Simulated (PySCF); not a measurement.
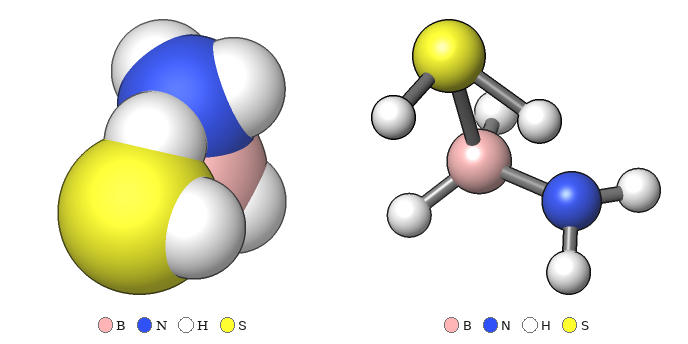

Figure made from data computed with PySCF.

Both panels show the same species.

Geometry: start.

> Count the atoms of each element.

BH₆NS, 9 atoms: 1 boron, 6 hydrogen, 1 nitrogen and 1 sulfur.

> How many bonds of each kind are drawn?

2 S–H, 2 B–H, 2 N–H, 1 B–N, 1 B–S. Sticks follow a distance rule.

Time and hardware: a run of the PBE0-D4/def2-SVP calculation behind this (9 atoms in its input) took 56 s of wall time on 4 threads of Arm Neoverse V2. The host was shared with other jobs.
